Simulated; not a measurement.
# Cl₂GeH₃OP···HCl: what the fields show

Input

```
crystal:
  periodic: [false, false, false]
  atoms:
    - { symbol: Ge, position_ang: [0.384123, -0.493567, -0.589355] }
    - { symbol: Cl, position_ang: [-1.16985, -0.538258, 2.465688] }
    - { symbol: Cl, position_ang: [1.70084, -0.029367, -2.251291] }
    - { symbol: O, position_ang: [-0.122393, 1.125504, -0.050357] }
    - { symbol: H, position_ang: [-0.781859, 1.025068, 0.66951] }
    - { symbol: Cl, position_ang: [-1.339677, -1.589947, -1.355034] }
    - { symbol: P, position_ang: [1.57427, -1.730827, 0.927548] }
    - { symbol: H, position_ang: [0.715921, -2.874186, 0.779835] }
    - { symbol: H, position_ang: [2.519766, -2.17497, -0.061655] }
    - { symbol: H, position_ang: [0.140559, -0.51195, 2.750211] }
basis:
  gaussian: { orbitals: def2-SVP }
hamiltonian:
  xc: pbe
  dispersion: d4
relax:
  f_tol: 0.03
  max_steps: 50
output:
  orbitals: {}
```

Command:

```sh
dft run input.yaml --threads 4 --pin off --max-ram 5120MiB --backend cpu --events-out ev --progress --plain --runs-dir out
```

The fields are those of the run's last geometry, not of the input's.

Method: RKS PBE-D4/def2-SVP.

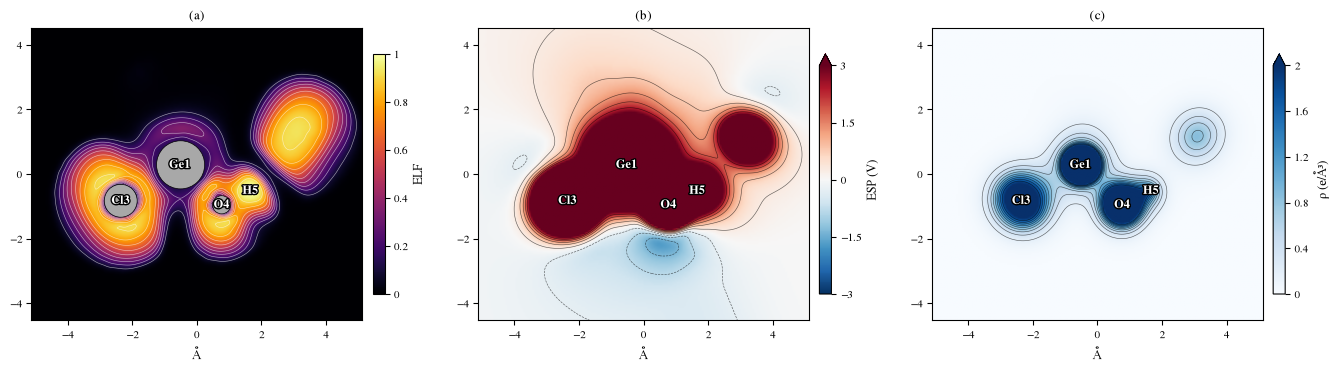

Figure 1. (a) ELF; (b) electrostatic potential; (c) electron density on the plane of atoms Cl3, Ge1 and O4. Grey discs cover the atomic cores in the ELF map.

### Interpret the plot.

- Atoms in the plane: Ge, Cl, O and H.
- Ge–O (1.77 Å): ρ is about 0.98 e/Å³ halfway; the ELF peaks at about 0.80 in the valence shell of O, 0.6 Å from its nucleus, and is about 0.35 at the midpoint.
- Ge–Cl (2.16 Å): ρ is about 0.72 e/Å³ halfway; the ELF peaks at about 0.80 in the valence shell of Cl, 0.8 Å from its nucleus, and is about 0.65 at the midpoint.
- O–H (0.99 Å): the density is about 3.5 e/Å³ at the midpoint; the ELF climbs to about 1 towards the hydrogen, as it does in any bond to H (an ordinary covalent bond to hydrogen).
- The ELF also peaks beside Cl3, O4 and Cl2, away from the bonds: lone-pair regions.
- Outside the dense part of the complex the potential is most negative (−1.7 V) near O4.

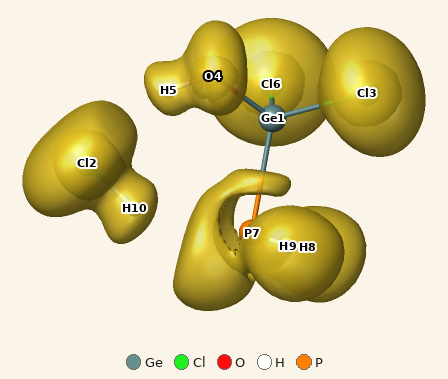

Figure 2. Isosurface of the ELF at 0.75 (yellow), seen across its widest extent. Core shells and regions of very low density are left out.

### Describe the localisation domains.

The ELF exceeds this value in two regions wrapped around Cl (the valence shell of each), one joined region spread over several atoms (Cl, H), in which their bonds and any lone pairs are merged, one joined region spread over several atoms (H, O), in which their bonds and any lone pairs are merged and one joined region spread over several atoms (H, P), in which their bonds and any lone pairs are merged.


P7···H10 (2.43 Å): the ELF dips to about 0.20 between them.

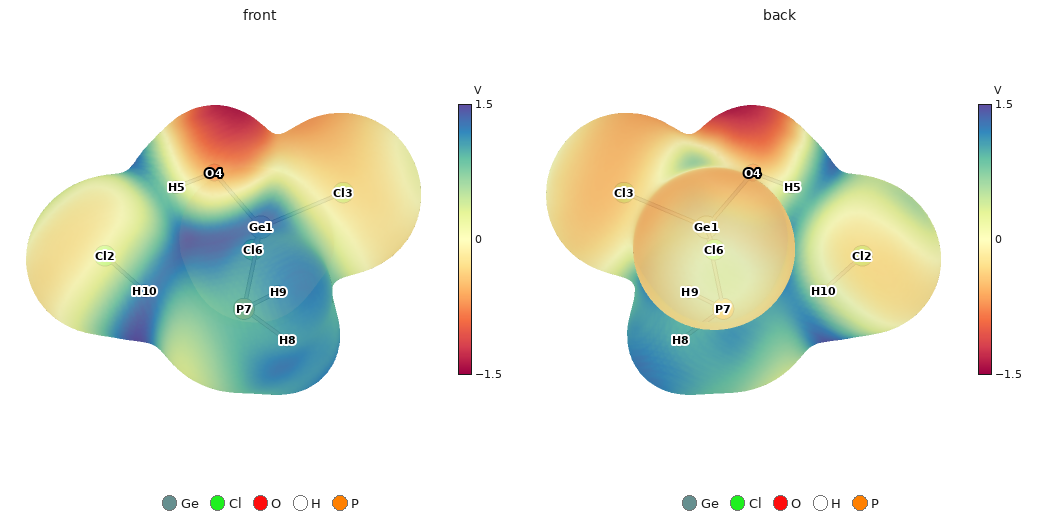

Figure 3. The electrostatic potential painted on the density surface at 0.002 e/bohr³, seen from the front and from behind; the colour scale runs from red (negative) to blue (positive).

### Describe the electrostatic potential map.

The most negative region (about −1.3 V, or −30 kcal/mol for a unit charge) lies over O4, the most positive (about +1.4 V, or +32 kcal/mol for a unit charge) over Ge1, P7 and H10. Cl2 shows a σ-hole: about +0.6 V, or +14 kcal/mol for a unit charge at the tip opposite its bond, against about 0.0 V on its flanks. O4 is a likely acceptor of a hydrogen bond.

Timing: the PBE-D4/def2-SVP relaxation behind this (10 atoms in its input) needed 67 s (wall time) on 4 threads of Arm Neoverse N1, with a peak memory of 0.23 GiB. The host was shared, so the time is rough. The program was a development build.
